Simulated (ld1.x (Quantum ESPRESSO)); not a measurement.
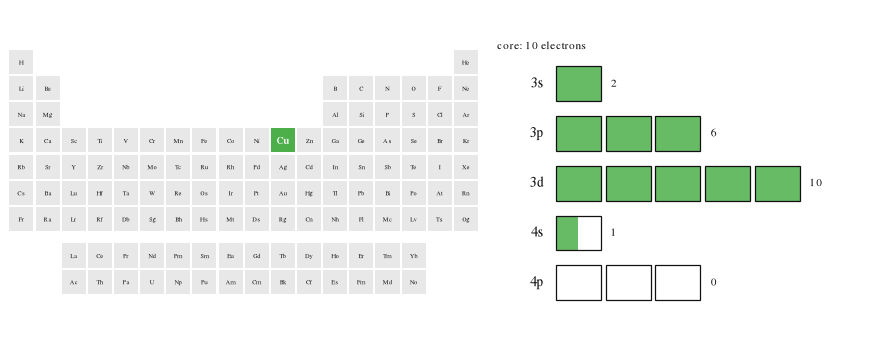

**Figure 1.** Left, the place of copper in the periodic table; right, the valence shells of the reference configuration: a box for each of the 2l + 1 orbitals, shaded by the share of the shell that is filled, with the electron count at the right.

Pseudopotential generation for Cu (part 1 of 2)

Copper (Cu, Z = 29), core [Ne], reference valence 3s2 3p6 3d10 4s1 4p0, valence charge 19. Computed at this level: ultrasoft potential, PBE, scalar-relativistic, made with ld1.x (Quantum ESPRESSO) 7.5.

## The input
```
 &input
   title='Cu', zed=29., rel=1, dft='PBE', iswitch=3,
   config='[Ar] 3d10 4s1 4p0',
   nld=3, rlderiv=1.40, eminld=-10.0, emaxld=5.0, deld=0.04
 /
 &inputp
   pseudotype=3, tm=.true., lloc=-1, rcloc=0.80,
   nlcc=.false.,
   file_pseudopw='Cu.UPF', file_wfcaegen='ae.wfc', file_wfcncgen='nc.wfc', file_beta='beta', file_chi='chi', file_wfcusgen='us.wfc'
 /
6
3S  1  0   2.00   0.00  1.00  1.30  0.0
4S  2  0   1.00   0.00  1.00  1.30  0.0
3P  2  1   6.00   0.00  1.05  1.20  0.0
4P  3  1   0.00   0.00  1.05  1.20  0.0
3D  3  2  10.00   0.00  0.80  1.05  0.0
3D  3  2   0.00  -1.00  0.80  1.05  0.0
 &test
   configts(1)='3s2 3p6 3d10 4s1 4p0'
 /
```

## Input of the test run
```
 &input
   title='Cu', zed=29., rel=1, dft='PBE', iswitch=2,
   config='[Ar] 3d10 4s1 4p0'
 /
 &test
   file_pseudo='Cu.UPF', nconf=8,
   configts(1)='3s2 3p6 3d10 4s1 4p0',
   configts(2)='3s2 3p6 3d10 4s0 4p0',
   configts(3)='3s2 3p6 3d9 4s0 4p0',
   configts(4)='3s2 3p6 3d8 4s0 4p0',
   configts(5)='3s2 3p6 3d10 4s0.5 4p0',
   configts(6)='3s2 3p6 3d10 4s0 4p1',
   configts(7)='3s2 3p6 3d7 4s0 4p0',
   configts(8)='3s1 3p6 3d10 4s1 4p0'
 /
```

Command:
```bash
ld1.x < Cu.in > Cu.out
```

## Output
```
     Program LD1 v.7.5
     --------------------------- All-electron run ----------------------------

     Cu
     scalar relativistic calculation

     atomic number is 29.00
     dft =PBE   lsd =0 sic =0 latt =0  beta=0.20 tr2=1.0E-14
     Exchange-correlation= PBE
                           (   1   4   3   4   0   0   0)
     mesh =1199 r(mesh) = 100.25372 a.u. xmin = -7.00 dx = 0.01250
     1 Ry =  13.60569312 eV, c = 137.03599908

     n l     nl                  e(Ry)          e(Ha)          e(eV)
     1 0     1S 1( 2.00)      -650.5489      -325.2745     -8851.1694
     2 0     2S 1( 2.00)       -78.0904       -39.0452     -1062.4738
     2 1     2P 1( 6.00)       -67.3965       -33.6983      -916.9763
     3 0     3S 1( 2.00)        -8.4305        -4.2153      -114.7030
     3 1     3P 1( 6.00)        -5.3024        -2.6512       -72.1430
     3 2     3D 1(10.00)        -0.3703        -0.1851        -5.0378
     4 0     4S 1( 1.00)        -0.3388        -0.1694        -4.6093
     4 1     4P 1( 0.00)        -0.0512        -0.0256        -0.6967

     final scf error:  5.3E-15 reached in  32 iterations

     Etot =   -3309.701531 Ry,   -1654.850765 Ha,  -45030.783357 eV

     Ekin =    3358.932341 Ry,    1679.466170 Ha,   45700.602648 eV
     Encl =   -7969.314771 Ry,   -3984.657386 Ha, -108428.051175 eV
     Eh   =    1435.751702 Ry,     717.875851 Ha,   19534.397054 eV
     Exc  =    -135.070802 Ry,     -67.535401 Ha,   -1837.731883 eV

     normalization and overlap integrals

     s(1S/1S) =  1.000000  <r> =   0.0521  <r2> =    0.0037  r(max) =   0.0341
     s(2S/2S) =  1.000000  <r> =   0.2352  <r2> =    0.0653  r(max) =   0.1960
     s(2P/2P) =  1.000000  <r> =   0.2064  <r2> =    0.0523  r(max) =   0.1585
     s(3S/3S) =  1.000000  <r> =   0.7119  <r2> =    0.5863  r(max) =   0.6112
     s(3P/3P) =  1.000000  <r> =   0.7494  <r2> =    0.6650  r(max) =   0.6189
     s(3D/3D) =  1.000000  <r> =   1.0474  <r2> =    1.5756  r(max) =   0.6036
     s(4S/4S) =  1.000000  <r> =   2.9362  <r2> =   10.2155  r(max) =   2.2710
     s(4P/4P) =  1.000000  <r> =   5.1791  <r2> =   33.4210  r(max) =   3.6517

     ------------------------ End of All-electron run ------------------------

     --------------------- Generating US pseudopotential ---------------------

      Generating local potential from pseudized AE potential:
      Matching radius rcloc =   0.8000

      Local pseudo, rcloc= 0.805 Estimated cut-off energy=    38.49 Ry

      Wfc   3S  rcut= 1.008  Using Troullier-Martins method
      Wfc-us  3S rcutus= 1.294  Estimated cut-off energy=    32.97 Ry

      Wfc   4S  rcut= 1.008  Using Troullier-Martins method
      Wfc-us  4S rcutus= 1.294  Estimated cut-off energy=    67.85 Ry

      Wfc   3P  rcut= 1.059  Using Troullier-Martins method
      Wfc-us  3P rcutus= 1.200  Estimated cut-off energy=    58.11 Ry

      Wfc   4P  rcut= 1.059  Using Troullier-Martins method
      Wfc-us  4P rcutus= 1.200  Estimated cut-off energy=   107.06 Ry

      Wfc   3D  rcut= 0.805  Using Troullier-Martins method
      Wfc-us  3D rcutus= 1.059  Estimated cut-off energy=   101.97 Ry

      Wfc   3D  rcut= 0.805  Using Troullier-Martins method
      Wfc-us  3D rcutus= 1.059  Estimated cut-off energy=    99.49 Ry

     ------------------- End of pseudopotential generation -------------------

     --------------------------- All-electron run ----------------------------

     Cu
     scalar relativistic calculation

     atomic number is 29.00
     dft =PBE   lsd =0 sic =0 latt =0  beta=0.20 tr2=1.0E-14
     Exchange-correlation= PBE
                           (   1   4   3   4   0   0   0)
     mesh =1199 r(mesh) = 100.25372 a.u. xmin = -7.00 dx = 0.01250
     1 Ry =  13.60569312 eV, c = 137.03599908

     n l     nl                  e(Ry)          e(Ha)          e(eV)
     1 0     1S 1( 2.00)      -650.5489      -325.2745     -8851.1694
     2 0     2S 1( 2.00)       -78.0904       -39.0452     -1062.4738
     2 1     2P 1( 6.00)       -67.3965       -33.6983      -916.9763
     3 0     3S 1( 2.00)        -8.4305        -4.2153      -114.7030
     3 1     3P 1( 6.00)        -5.3024        -2.6512       -72.1430
     3 2     3D 1(10.00)        -0.3703        -0.1851        -5.0378
     4 0     4S 1( 1.00)        -0.3388        -0.1694        -4.6093
     4 1     4P 1( 0.00)        -0.0512        -0.0256        -0.6967

     final scf error:  5.3E-15 reached in  32 iterations

     Etot =   -3309.701531 Ry,   -1654.850765 Ha,  -45030.783357 eV

     Ekin =    3358.932341 Ry,    1679.466170 Ha,   45700.602648 eV
     Encl =   -7969.314771 Ry,   -3984.657386 Ha, -108428.051175 eV
     Eh   =    1435.751702 Ry,     717.875851 Ha,   19534.397054 eV
     Exc  =    -135.070802 Ry,     -67.535401 Ha,   -1837.731883 eV

     normalization and overlap integrals

     s(1S/1S) =  1.000000  <r> =   0.0521  <r2> =    0.0037  r(max) =   0.0341
     s(2S/2S) =  1.000000  <r> =   0.2352  <r2> =    0.0653  r(max) =   0.1960
     s(2P/2P) =  1.000000  <r> =   0.2064  <r2> =    0.0523  r(max) =   0.1585
     s(3S/3S) =  1.000000  <r> =   0.7119  <r2> =    0.5863  r(max) =   0.6112
     s(3P/3P) =  1.000000  <r> =   0.7494  <r2> =    0.6650  r(max) =   0.6189
     s(3D/3D) =  1.000000  <r> =   1.0474  <r2> =    1.5756  r(max) =   0.6036
     s(4S/4S) =  1.000000  <r> =   2.9362  <r2> =   10.2155  r(max) =   2.2710
     s(4P/4P) =  1.000000  <r> =   5.1791  <r2> =   33.4210  r(max) =   3.6517

     ------------------------ End of All-electron run ------------------------

     Computing logarithmic derivative in   1.40351

       Warning: n=3, l=1 expected 1 nodes, found 0
       Setting wfc to zero for this iteration
       (This warning will only be printed once per wavefunction)

       Zero norm: self consistency problem; state:  5 (l=  1, j=0.0)
     Computing logarithmic derivative in   1.40351
     Computing the partial wave expansion
     R is outside the sphere for l=    0 j= 0.00
     R is outside the sphere for l=    0 j= 0.00
     R is outside the sphere for l=    1 j= 0.00
     R is outside the sphere for l=    1 j= 0.00
     R is outside the sphere for l=    2 j= 0.00
     R is outside the sphere for l=    2 j= 0.00

     ---------------------- Testing the pseudopotential ----------------------

     Cu
     scalar relativistic calculation

     atomic number is 29.00   valence charge is 19.00
     dft =PBE   lsd =0 sic =0 latt =0  beta=0.20 tr2=1.0E-14
     mesh =1199 r(mesh) = 100.25372 xmin = -7.00 dx = 0.01250

     n l     nl             e AE (Ry)        e PS (Ry)    De AE-PS (Ry)
     1 0     3S   1( 2.00)       -8.43051       -8.48685        0.05634  !
     2 1     3P   1( 6.00)       -5.30241       -5.36274        0.06032  !
     3 2     3D   1(10.00)       -0.37027       -0.42925        0.05898  !
     2 0     4S   1( 1.00)       -0.33878       -0.27512       -0.06366  !
     3 1     4P   1( 0.00)       -0.05121       -0.05121        0.00000

     eps = 7.2E-15  iter = 30

     Etot =   -3309.701531 Ry,   -1654.850765 Ha,  -45030.783357 eV
     Etotps =  -393.853211 Ry,    -196.926606 Ha,   -5358.645928 eV

     Ekin =     131.342105 Ry,      65.671053 Ha,    1787.000379 eV
     Encl =    -941.558420 Ry,    -470.779210 Ha,  -12810.554913 eV
     Ehrt =     351.608078 Ry,     175.804039 Ha,    4783.871615 eV
     Ecxc =     -37.726317 Ry,     -18.863159 Ha,    -513.292698 eV
     Epseu=     102.481342 Ry,      51.240671 Ha,    1394.329690 eV

     ---------------------- End of pseudopotential test ----------------------
```

## Output of the test run (extracts)
```
     ---------------------- Testing the pseudopotential ----------------------

     Cu
     scalar relativistic calculation

     atomic number is 29.00   valence charge is 19.00
     dft =PBE   lsd =0 sic =0 latt =0  beta=0.20 tr2=1.0E-14
     mesh =1199 r(mesh) = 100.25372 xmin = -7.00 dx = 0.01250

     n l     nl             e AE (Ry)        e PS (Ry)    De AE-PS (Ry)
     1 0     3S   1( 2.00)       -8.43051       -8.48685        0.05634  !
     2 1     3P   1( 6.00)       -5.30241       -5.36274        0.06032  !
     3 2     3D   1(10.00)       -0.37027       -0.42925        0.05898  !
     2 0     4S   1( 1.00)       -0.33878       -0.27512       -0.06366  !
     3 1     4P   1( 0.00)       -0.05121       -0.05121        0.00000

     eps = 7.2E-15  iter = 30

     Etot =   -3309.701531 Ry,   -1654.850765 Ha,  -45030.783357 eV
     Etotps =  -393.853211 Ry,    -196.926606 Ha,   -5358.645928 eV

     Ekin =     131.342105 Ry,      65.671053 Ha,    1787.000379 eV
     Encl =    -941.558420 Ry,    -470.779210 Ha,  -12810.554913 eV
     Ehrt =     351.608078 Ry,     175.804039 Ha,    4783.871615 eV
     Ecxc =     -37.726317 Ry,     -18.863159 Ha,    -513.292698 eV
     Epseu=     102.481342 Ry,      51.240671 Ha,    1394.329690 eV

     ---------------------- End of pseudopotential test ----------------------

     ---------------------- Testing the pseudopotential ----------------------

     Cu
     scalar relativistic calculation

     atomic number is 29.00   valence charge is 19.00
     dft =PBE   lsd =0 sic =0 latt =0  beta=0.20 tr2=1.0E-14
     mesh =1199 r(mesh) = 100.25372 xmin = -7.00 dx = 0.01250

     n l     nl             e AE (Ry)        e PS (Ry)    De AE-PS (Ry)
     1 0     3S   1( 2.00)       -9.06400       -9.05908       -0.00491
     2 1     3P   1( 6.00)       -5.93825       -5.93748       -0.00077
     3 2     3D   1(10.00)       -1.00387       -1.00442        0.00055
     2 0     4S   1( 0.00)       -0.87409       -0.74068       -0.13341  !
     3 1     4P   1( 0.00)       -0.48142       -0.14443       -0.33699  !

     eps = 5.3E-15  iter = 22

     Etot =   -3309.102669 Ry,   -1654.551334 Ha,  -45022.635421 eV
     Etotps =  -393.351712 Ry,    -196.675856 Ha,   -5351.822679 eV
     dEtot_ae =       0.598862 Ry
     dEtot_ps =       0.501500 Ry,   Delta E=       0.097363 Ry

     Ekin =     131.652023 Ry,      65.826012 Ha,    1791.217028 eV
     Encl =    -931.048773 Ry,    -465.524387 Ha,  -12667.563893 eV
     Ehrt =     340.967722 Ry,     170.483861 Ha,    4639.102192 eV
     Ecxc =     -37.481986 Ry,     -18.740993 Ha,    -509.968397 eV
     Epseu=     102.559302 Ry,      51.279651 Ha,    1395.390390 eV

     ---------------------- End of pseudopotential test ----------------------

     ---------------------- Testing the pseudopotential ----------------------

     Cu
     scalar relativistic calculation

     atomic number is 29.00   valence charge is 19.00
     dft =PBE   lsd =0 sic =0 latt =0  beta=0.20 tr2=1.0E-14
     mesh =1199 r(mesh) = 100.25372 xmin = -7.00 dx = 0.01250

     n l     nl             e AE (Ry)        e PS (Ry)    De AE-PS (Ry)
     1 0     3S   1( 2.00)      -10.31083      -10.31158        0.00075
     2 1     3P   1( 6.00)       -7.17487       -7.17884        0.00397
     3 2     3D   1( 9.00)       -2.17762       -2.18181        0.00419
     2 0     4S   1( 0.00)       -1.64243       -1.43642       -0.20601  !
     3 1     4P   1( 0.00)       -1.12816       -0.98055       -0.14761  !

     eps = 8.2E-15  iter = 21

     Etot =   -3307.534761 Ry,   -1653.767381 Ha,  -45001.302955 eV
     Etotps =  -391.781717 Ry,    -195.890859 Ha,   -5330.461818 eV
     dEtot_ae =       2.166770 Ry
     dEtot_ps =       2.071494 Ry,   Delta E=       0.095276 Ry

     Ekin =     127.990986 Ry,      63.995493 Ha,    1741.406074 eV
     Encl =    -906.465877 Ry,    -453.232938 Ha,  -12333.096543 eV
     Ehrt =     319.524752 Ry,     159.762376 Ha,    4347.355727 eV
     Ecxc =     -36.428160 Ry,     -18.214080 Ha,    -495.630370 eV
     Epseu=     103.596581 Ry,      51.798291 Ha,    1409.503295 eV

     ---------------------- End of pseudopotential test ----------------------

     ---------------------- Testing the pseudopotential ----------------------

     Cu
     scalar relativistic calculation

     atomic number is 29.00   valence charge is 19.00
     dft =PBE   lsd =0 sic =0 latt =0  beta=0.20 tr2=1.0E-14
     mesh =1199 r(mesh) = 100.25372 xmin = -7.00 dx = 0.01250

     n l     nl             e AE (Ry)        e PS (Ry)    De AE-PS (Ry)
     1 0     3S   1( 2.00)      -11.81043      -11.82540        0.01497  !
     2 1     3P   1( 6.00)       -8.65850       -8.67373        0.01523  !
     3 2     3D   1( 8.00)       -3.59499       -3.60883        0.01384  !
     2 0     4S   1( 0.00)       -2.53770       -2.24629       -0.29141  !
     3 1     4P   1( 0.00)       -1.91536       -1.72865       -0.18671  !

     eps = 2.9E-15  iter = 30

     Etot =   -3304.666857 Ry,   -1652.333428 Ha,  -44962.283127 eV
     Etotps =  -388.905214 Ry,    -194.452607 Ha,   -5291.324994 eV
     dEtot_ae =       5.034674 Ry
     dEtot_ps =       4.947997 Ry,   Delta E=       0.086677 Ry

     Ekin =     121.886148 Ry,      60.943074 Ha,    1658.345527 eV
     Encl =    -875.902428 Ry,    -437.951214 Ha,  -11917.259635 eV
     Ehrt =     294.981380 Ry,     147.490690 Ha,    4013.426138 eV
     Ecxc =     -35.023030 Ry,     -17.511515 Ha,    -476.512598 eV
     Epseu=     105.152715 Ry,      52.576358 Ha,    1430.675573 eV

     ---------------------- End of pseudopotential test ----------------------
```

(Continued in part 2.) Outcome of the run: generated, but the overlap operator is not positive, so unusable; the Bessel test doesn't meet the 3d level; the pseudo-atom misses its reference levels by up to 0.87 eV (4s); ld1.x warns of wrong node counts.

Timing: the calculation behind this took 4.8 s on one thread (processor not recorded).
